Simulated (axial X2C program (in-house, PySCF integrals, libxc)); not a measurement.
## Relativistic diatomic calculation for BhNa⁺

System: BhNa⁺, single determinant with M_S = 5/2 and |Λ| = 0.
Method: HF, spin-free X2C-1e, Bh dyall-cv3z, Na dyall-cv3z (cores contracted) (axial X2C program (in-house, PySCF integrals, libxc)).

### The input
```
{"zs": [107, 11], "q": 1, "bas": ["dyall-cv3z", "dyall-cv3z"], "levels": ["PBE0", "HF", "PW91"], "cc": true, "r0": 2.96, "thr": -1.0, "nmax": 90, "npts": 10, "nst": 2, "ntry": 6}
```

The line is the task of a batch: nuclear charges, charge, bases, the levels to run, a first guess of the distance and further settings. This report covers HF without spin-orbit coupling. The log is that of the reference distance 3.188 Å.

Launched within a batch (the task file carries these settings):
```bash
python <driver script> task.json out
```

### Output
```
spin-free X2C-1e  HF
basis functions 293  fitting functions 1265  grid points 5087
iter        total energy     max residual
   1     -41714.243901378     1.63e+00
   2     -41714.292609266     1.40e-02
   3     -41714.293966180     3.28e-03
   4     -41714.294274296     1.79e-03
   5     -41714.294433646     7.83e-04
   6     -41714.294559075     6.53e-04
   7     -41714.294621645     4.94e-04
   8     -41714.294666266     3.69e-04
   9     -41714.294706897     2.14e-04
  10     -41714.294720606     1.87e-04
  11     -41714.294723807     9.59e-05
  12     -41714.294724614     2.63e-05
  13     -41714.294724680     6.02e-06
  14     -41714.294724684     1.27e-06
  15     -41714.294724685     2.30e-07
converged
one-electron -56658.67250814  Coulomb 15403.67338121  exact exchange -654.66623052  xc functional 0.00000000  nuclear repulsion 195.37063276
correlated 7  virtual 365  natural virtual 88  E(MP2) -0.117018334  MP2 remainder -0.002217100
iter   CCSD correlation   residual
   1     -0.121456008   9.14e-02
   2     -0.125659126   4.28e-02
   3     -0.126261682   1.45e-02
   4     -0.126438072   6.45e-03
   5     -0.126520975   2.55e-03
   6     -0.126512134   7.27e-04
   7     -0.126518902   2.33e-04
   8     -0.126518165   6.87e-05
   9     -0.126518548   2.35e-05
  10     -0.126518577   1.04e-05
  11     -0.126518656   3.17e-06
  12     -0.126518642   9.54e-07
(T) -0.0056056365194801505  T1 0.0493  D1 0.1211  max T2 0.071
```

### The points of the curve

```tsv
R (Å)	E (hartree)	dipole (D; origin at the first atom, positive when the second is positive)	highest filled (eV)	lowest empty (eV)
2.997	−41714.292297	10.10	−11.90	−4.15
3.092	−41714.293840	10.54	−11.80	−4.16
3.188	−41714.294725	10.99	−11.70	−4.17
3.300	−41714.295142	11.53	−11.58	−4.18
3.411	−41714.295079	12.08	−11.46	−4.19
```

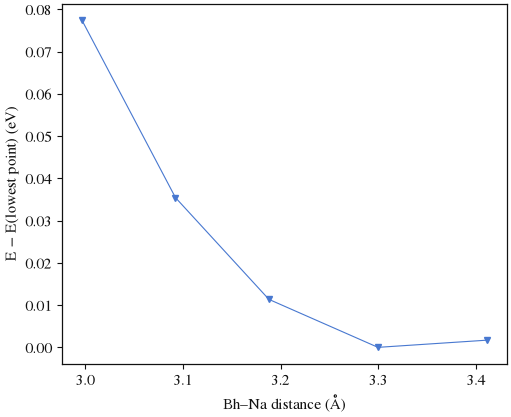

Energy at 5 bond lengths, for one set of occupations held fixed; the line joins the points. The lowest point is at 3.30 Å; the points are too few or too rough near it for spectroscopic constants. The lowest point lies 0.48 eV below Bh + Na⁺.

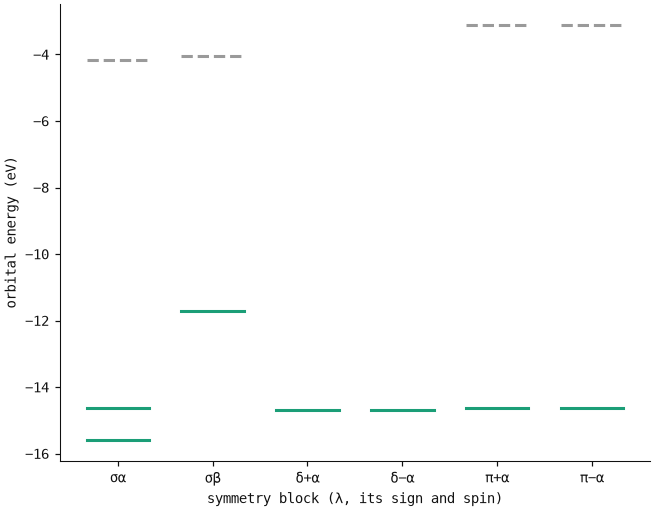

Orbital energies near the frontier at 3.19 Å, filled (solid) and empty (dashed); a label such as π−α means λ = −1 and α spin. The highest filled orbital (σβ; 62 % Bh s, 17 % Na s) lies at −11.70 eV, the lowest empty one (σα; 60 % Na s, 32 % Bh p) at −4.17 eV.

### Summary

- outcome: converged
- largest ⟨S²⟩ along the curve: 8.87
- hardware: 1 thread of Arm Neoverse V2, 24 GiB of memory available, shared host
- wall time: 5.8 s

### Notes

Hartree–Fock lacks correlation, so it usually binds too weakly. To bear in mind: 5 of the 10 points asked for were kept.
